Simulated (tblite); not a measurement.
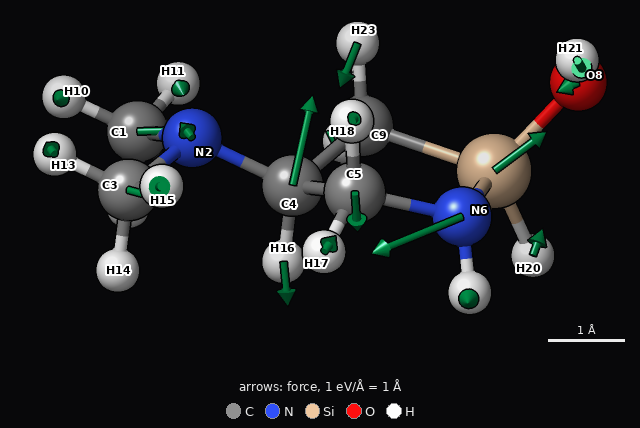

Starting geometry of C5H14N2OSi with the computed forces as green arrows. The picture is a ball-and-stick view, seen from a free direction.

The calculation used GFN2-xTB geometry optimisation, gas phase in tblite 0.8.0. 

### Is this structure relaxed? If not, where do the atoms go?

It isn't relaxed: the largest force vector, on an N atom, is 1.48 eV/Å. The final displacements have little in common with the starting forces (cosine between the two patterns 0.16). The energy falls by 0.436 eV in 117 geometry steps. The largest move after the best rigid fit is that of an H atom, 1.22 Å. Largest moves by element: H 1.22 Å, O 0.56 Å, N 0.27 Å, C 0.18 Å, Si 0.15 Å. Near-neighbour distances that change, for instance: C–C 1.567 → 1.528 Å, C–N 1.486 → 1.448 Å, O–Si 1.650 → 1.626 Å, C–H 1.086 → 1.110 Å. Bond angles that change, for instance: Si–N–H 106.7° → 126.6°, O–Si–H 114.8° → 99.7°, N–Si–H 108.2° → 119.6°. Among other motions, torsion angles change about O–Si by about 35°.

The GFN2-xTB geometry optimisation behind this (23 atoms in its input) took 2 s on one thread of Arm Neoverse N1, with a peak memory of 0.18 GiB. The host was shared with other jobs, which can slow a run.
